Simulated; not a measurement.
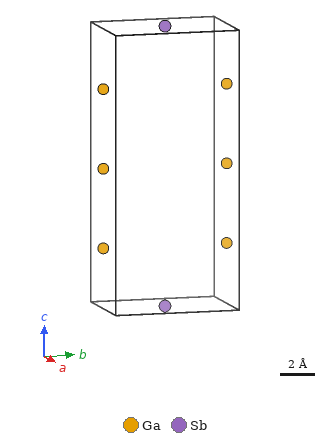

Fig. 1: The structure as given in the input (ball-and-stick view of the cell of the calculation, seen slightly off an axis). An atom can appear more than once, as a periodic image.

**Single-point calculation of Ga₃Sb**

Ga₃Sb (Pmmm, 4 atoms in the cell), computed with DFT, PBE, plane waves, PAW.

The structure was made by a generator, so it may or may not be a known phase. The run did not end well.

### Input file
```yaml
crystal:
  lattice:
    - [5.5676168, 0.0, 0.0]
    - [0.0, 7.73970893, 0.0]
    - [0.0, 0.0, 17.10388447]
  atoms:
    - { symbol: Ga, position: [0.5, 0.0, 0.7845080473] }
    - { symbol: Ga, position: [0.5, 0.0, 0.2154919527] }
    - { symbol: Ga, position: [0.5, 0.0, 0.5] }
    - { symbol: Sb, position: [0.5, 0.5, 0.0] }
basis:
  ecutwfc: 420
kpoints:
  mp_grid: { grid: [16, 10, 6] }
hamiltonian:
  xc: pbe
scf:
  occupations: { method: gaussian, width: 0.1 }
  max_iter: 75
output:
  forces: true
  eigenvalues: true
  stress: true
```

Run as:
```bash
dft run input.yaml --threads 1 --pin off --max-ram 2560MiB --backend cpu --events-out ev --progress --plain --runs-dir out
```

### What the program printed
```
Engine: dft, aarch64-unknown-linux-gnu
Pseudopotentials: kind: paw
Pseudopotential: Ga, paw, valence charge 13, recommended cutoff 420 eV (normal), Ga.paw
Pseudopotential: Sb, paw, valence charge 15, recommended cutoff 420 eV (normal), Sb.paw
Functional definition: PBE
  parameter kappa = 0.804
  parameter beta = 0.06672455060314922
  exchange = pbe_x(kappa = kappa, mu = beta*pi^2/3)
  correlation = pbe_c(beta = beta)
Crystal: 4 atoms, lattice volume = 737.036 Å³
Basis set: ecut = 420 eV, 14395 PW (Γ), exchange–correlation on 80×108×240 points (8 copies of the dense FFT grid, shifted against one another)
Bands: 33, of which v1, the nominal top of the filled ones, is band 27 counted from 1 (26 counted from 0)
Symmetry: 8 space group operations
Space group: Pmmm (ITA 47), of the structure as read, at distance tolerance 9.0e-5 Å
k-points: 216 of 960
Non-local potential: Ga, projectors of the file, l = 0: 2, l = 1: 2, l = 2: 3, l = 3: 1
Non-local potential: Sb, projectors of the file, l = 0: 2, l = 1: 2, l = 2: 2, l = 3: 2
PAW form: soft (Blöchl's): semilocal exchange-correlation on the pseudo side does not see the compensation charge
PAW one-centre angular grid: Ga, 590 points (default); XC on 64 Gauss nodes
PAW one-centre angular grid: Sb, 590 points (default); XC on 64 Gauss nodes
Initial density: superposition of atomic densities (neutral atoms: chi_scale 0, normalization atom), corrected by the library's trained network
Initial wavefunctions: pseudopotential atomic-orbital guess
Functional: x = pbe(κ = 0.804, μ = 0.2195149727645171), c = pbe(β = 0.06672455060314922)
SCF iter   1: F=—  HF=-17827.742919 eV  |F-HF|=—  |Δ(HF+E_count)|=         —  Δρ=1.93e-2  dr2=3.84e1  ethr=1.77e-3  ⟨swp⟩=5.1  Hψ=24366  notcnv=0
preconditioner: auto → Resta (q_TF=auto, 1.765 Å⁻¹)  ε∞=2.3  [insulator: Δε(μ)=1.340 eV  Ē_g=4.172 eV  σ=0.100 eV  W_gap=1.00  n_scr=66 (ndim 8)  ℏωp=4.7 eV  f_vac=0.560  D(μ)=0.00/eV (n_scr^D=0)  ε∞_Penn≈2.3  vacuum switching on, ρ_ref=1.3e-3 e/Å³]
SCF iter   2: F=—  HF=-17854.322384 eV  |F-HF|=—  |Δ(HF+E_count)|=    2.66e1  Δρ=3.89e-2  dr2=2.06e2  ethr=1.77e-3  ⟨swp⟩=9.0  Hψ=26177  notcnv=0  defer=108  recentre
SCF iter   3: F=—  HF=-17824.037072 eV  |F-HF|=—  |Δ(HF+E_count)|=    3.03e1  Δρ=1.24e-2  dr2=9.28e0  ethr=1.77e-3  ⟨swp⟩=10.2  Hψ=27845  notcnv=2  defer=9
SCF iter   4: F=—  HF=-17823.596157 eV  |F-HF|=—  |Δ(HF+E_count)|=   4.41e-1  Δρ=5.08e-3  dr2=9.73e-1  ethr=1.77e-3  ⟨swp⟩=7.2  Hψ=18418  notcnv=0  defer=33
SCF iter   5: F=—  HF=-17823.711487 eV  |F-HF|=—  |Δ(HF+E_count)|=   1.15e-1  Δρ=8.11e-3  dr2=8.12e0  ethr=1.77e-3  ⟨swp⟩=5.1  Hψ=15959  notcnv=0  defer=12  recentre
SCF iter   6: F=—  HF=-17824.295682 eV  |F-HF|=—  |Δ(HF+E_count)|=   5.84e-1  Δρ=1.74e-2  dr2=3.89e1  ethr=1.77e-3  ⟨swp⟩=6.7  Hψ=17503  notcnv=0  defer=72
SCF iter   7: F=—  HF=-17823.756888 eV  |F-HF|=—  |Δ(HF+E_count)|=   5.39e-1  Δρ=8.65e-3  dr2=9.37e0  ethr=1.77e-3  ⟨swp⟩=6.6  Hψ=18321  notcnv=0  defer=25
SCF iter   8: F=—  HF=-17823.568195 eV  |F-HF|=—  |Δ(HF+E_count)|=   1.89e-1  Δρ=3.02e-3  dr2=6.03e-1  ethr=1.77e-3  ⟨swp⟩=4.4  Hψ=14991  notcnv=0  defer=6
SCF iter   9: F=—  HF=-17823.569841 eV  |F-HF|=—  |Δ(HF+E_count)|=   1.65e-3  Δρ=3.60e-3  dr2=1.13e0  ethr=1.12e-3  ⟨swp⟩=2.1  Hψ=14178  notcnv=0  defer=1
SCF iter  10: F=—  HF=-17823.559285 eV  |F-HF|=—  |Δ(HF+E_count)|=   1.06e-2  Δρ=2.33e-3  dr2=6.63e-1  ethr=1.12e-3  ⟨swp⟩=2.9  Hψ=14051  notcnv=0
SCF iter  11: F=—  HF=-17823.553399 eV  |F-HF|=—  |Δ(HF+E_count)|=   5.89e-3  Δρ=1.32e-3  dr2=2.20e-1  ethr=1.12e-3  ⟨swp⟩=2.0  Hψ=13681  notcnv=0
```

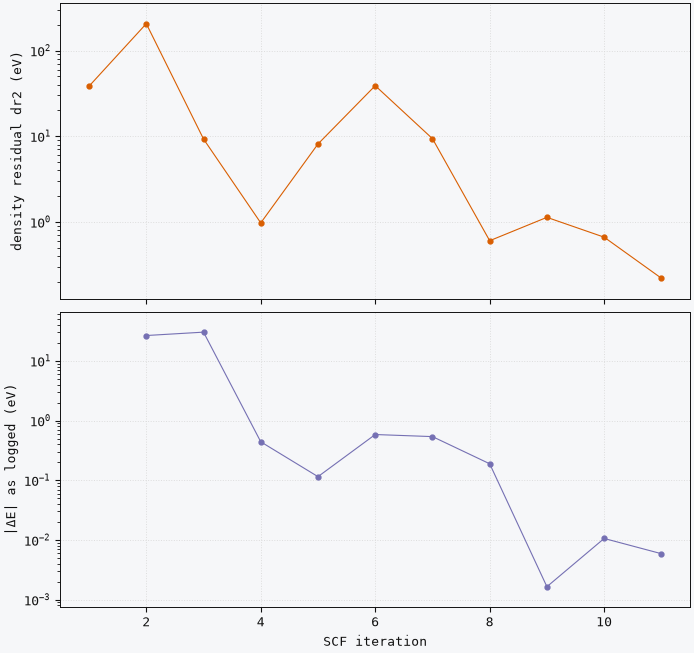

Fig. 2: Convergence of the self-consistent field: density residual dr2 and size of the energy change against the SCF iteration. The run ended after 11 iterations.

### What the run reported

```csv
quantity,value
outcome,stopped at the time limit
space group (tolerance 0.01 Å),Pmmm (47)
hardware,"1 thread of Arm Neoverse V1, 24 GiB of memory available, shared host"
wall time,5.8 min
peak memory,2.3 GiB
```

### Diagnosis

The input was spoiled on purpose: a lattice typed in bohr (`crystal.lattice`). Numbers in bohr are read as ångström, so the cell is 1.89 times too large and the atoms hardly bond. The run was cut off by its time limit, so the output is incomplete.
